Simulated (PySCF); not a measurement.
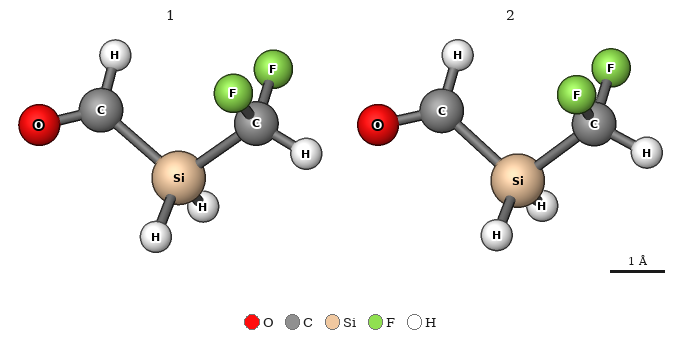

Two geometries of C2H4F2OSi, drawn at one scale. One is the start of a relaxation, the other its converged end. The picture is a ball-and-stick view, seen at a tilt.

These are results of PBE0-D3(BJ)/def2-SVP geometry optimisation, gas phase in PySCF, not measurements. 

> Which of the two is the end point?

Structure 1 is the relaxed one. The start comes from GFN2-xTB. Its atoms were then displaced at random by about 0.01 Å. Over 5 geometry steps the energy falls by 10.0 kJ/mol. The largest move after the best rigid fit is that of the O atom, 0.17 Å. Largest moves by element: O 0.17 Å, H 0.12 Å, F 0.07 Å, Si 0.06 Å, C 0.06 Å. Among the contacts that change: H–Si 1.450 → 1.487 Å, C–H 1.129 → 1.106 Å, C–Si 1.904 → 1.923 Å, C–H 1.113 → 1.125 Å. Among the angles between lasting bonds that change: H–Si–H 117.0° → 111.5°, Si–C–F 112.0° → 108.0°, F–C–H 104.7° → 107.9°. Cost: 24 s on 1 thread of Arm Neoverse V1, on a shared host.
